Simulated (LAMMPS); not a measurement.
# Quenching a melt: 84SiO₂–16BaO (mol %) glass

71 atoms are held at 4000 K as a melt and then, over the shaded 18.5 ps, cooled to 300 K at 200 K/ps at fixed volume, with the pair potential of Pedone and co-workers (2006) in LAMMPS; after 10 ps more at zero pressure the cell has 2.74 g/cm³. Dots are single snapshots, and so few atoms make the temperature jump about.

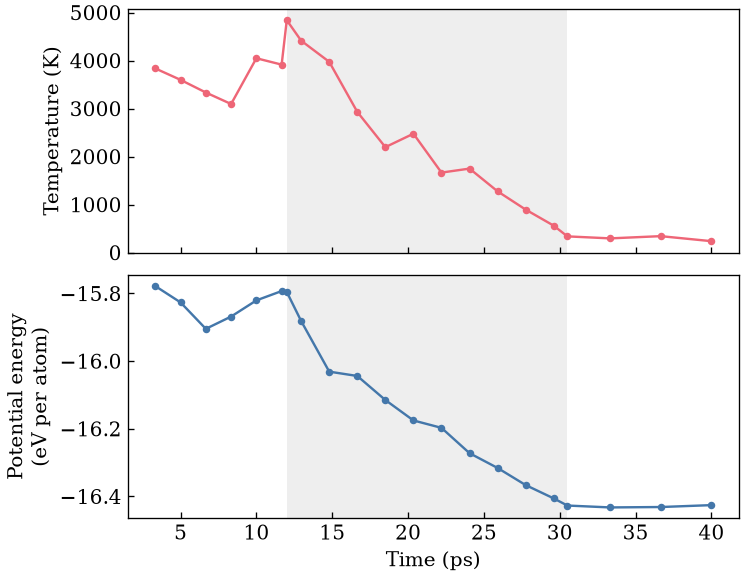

From the melt to the end the potential energy falls by 0.59 eV per atom. Atoms that swing about fixed places lose 3/2 k_B of it for each kelvin, 0.45 eV from the mean 3806 K of the melt to 291 K; the other 0.14 eV goes with the change of structure, and with the wider swings of a melt. 200 K/ps is 2 × 10¹⁴ K/s, far faster than a real melt is cooled.

Unless a measurement is named, the values are calculated.

Run time: 6.5 s on 1 thread of Arm Neoverse V2, shared host (LAMMPS, preparing the cell, Ba4Si21O46, 71 atoms).
